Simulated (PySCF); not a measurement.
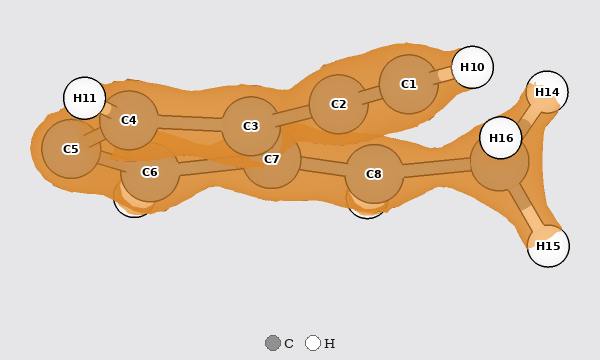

C$_{9}$H$_{7}$ (doublet). Isosurface of the total electron density at 1.5 e/Å³ (orange), seen from one side.

Geometry: GFN2-xTB.

The calculation used PySCF 2.14.0, density-fitted response routines, UKS B3LYP, pcH-1 on C H, non-relativistic, mean-field spin-orbit, GIAO.

Input

```
{"job": {"kind": "epr", "basis": "pcH-1"}, "charge": 0, "multiplicity": 2}
C     -0.531184     2.772604    -0.478686
C      0.067179     1.728014    -0.442374
C      0.835376     0.558123    -0.438838
C      2.128974     0.473909    -0.871531
C      2.549480    -0.881121    -0.705467
C      1.591472    -1.652424    -0.191992
C      0.420316    -0.780947     0.022289
C     -0.736175    -1.202644     0.547841
C     -1.953283    -0.392567     0.804652
H     -1.081555     3.665448    -0.494259
H      2.724284     1.277163    -1.263303
H      1.604283    -2.698063     0.042262
H     -0.811403    -2.248204     0.826482
H     -2.201540    -0.433693     1.865892
H     -2.796624    -0.818438     0.260016
H     -1.817200     0.641783     0.505605
```

Command:

```sh
OMP_NUM_THREADS=1 python probes_run.py task.json out
```

Q: How is the density connected at this value?

A: At this value the surface is in one piece. It bridges the sampled C–C (1.20 Å), C–H (1.05 Å) and C–C (1.33 Å) contacts, where the density stays above the isovalue. On the grid the lowest density along these lines, outside the cores, is 2.8 e/Å³ (C–C, 1.20 Å), 2 e/Å³ (C–H, 1.05 Å) and 2.3 e/Å³ (C–C, 1.33 Å).

Time and hardware: the PySCF run behind this (16 atoms in its input) took 2.2 min of wall time on one thread of AMD EPYC, with a peak memory of 0.96 GiB. The host was shared with other jobs, which can slow a run.
